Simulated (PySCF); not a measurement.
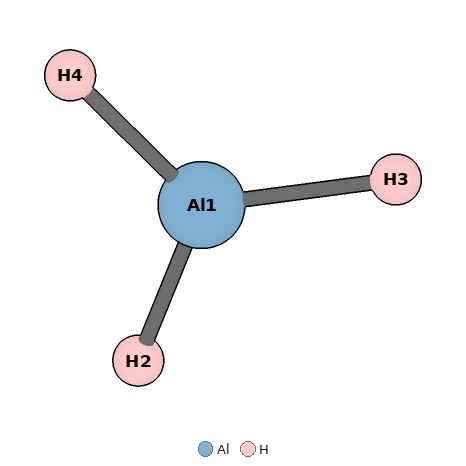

The computed structure is the end point of a PBE0-D3(BJ)/def2-SVP optimisation. No frequency run is at hand to confirm it as a minimum. Method: B3LYP/pcJ-1 indirect spin-spin coupling, non-relativistic, gas phase (PySCF 2.14.0). Isotopes: 27Al, 1H.

Give the spin–spin coupling constants of these pairs, with the number of bonds between them: Al1/H3, Al1/H2, Al1/H4, H2/H3, H2/H4, H3/H4.

```json
{"pair": "Al1, H3", "bonds apart": "1", "J (Hz)": "301.2"}
{"pair": "Al1, H2", "bonds apart": "1", "J (Hz)": "301.1"}
{"pair": "Al1, H4", "bonds apart": "1", "J (Hz)": "301.1"}
{"pair": "H2, H3", "bonds apart": "2", "J (Hz)": "35.8"}
{"pair": "H2, H4", "bonds apart": "2", "J (Hz)": "35.8"}
{"pair": "H3, H4", "bonds apart": "2", "J (Hz)": "35.8"}
```

Time and hardware: the B3LYP/pcJ-1 indirect spin-spin coupling run behind this (4 atoms in its input) took 0.89 s on one thread of Arm Neoverse V1, with a peak memory of 0.26 GiB. The host was shared, so the time is rough.
